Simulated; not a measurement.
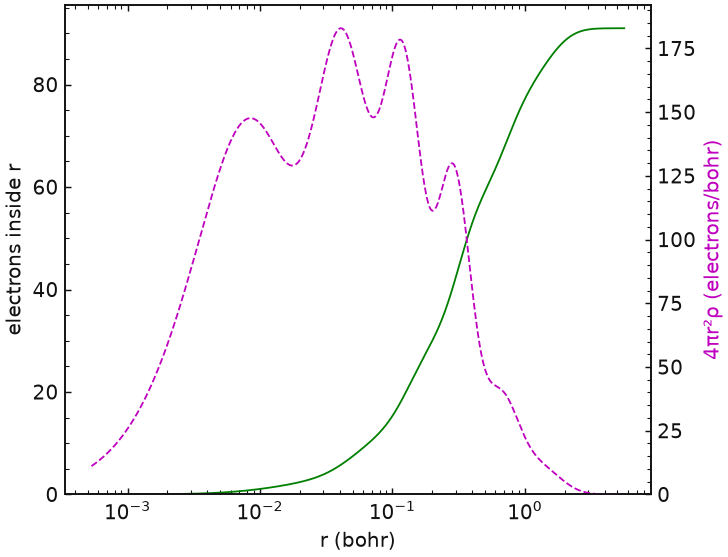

The Pu³⁺ ion in the configuration [Xe] 4f14 5d10 5f6 6s1 6p6 (5f5/2: 6). All numbers are computed, not measured: Dirac Kohn-Sham, PBE, spin-unpolarised, spherical densities, finite nucleus (the in-house radial solver).

The plot shows the number of electrons inside radius r (solid) and the radial density 4πr²ρ (dashed).

What does the plot show?

The count levels off at 91 electrons. Half of them lie within 0.326 bohr, 90 % within 1.27 bohr and 99 % within 2.46 bohr. The radial density has minima at 0.0175, 0.0720 and 0.202 bohr, where the count stands at 2.1, 10.9 and 30.2; these part the shells that the density resolves.

Timing: the run behind this took 0.15 s of wall time on one thread (processor not recorded).
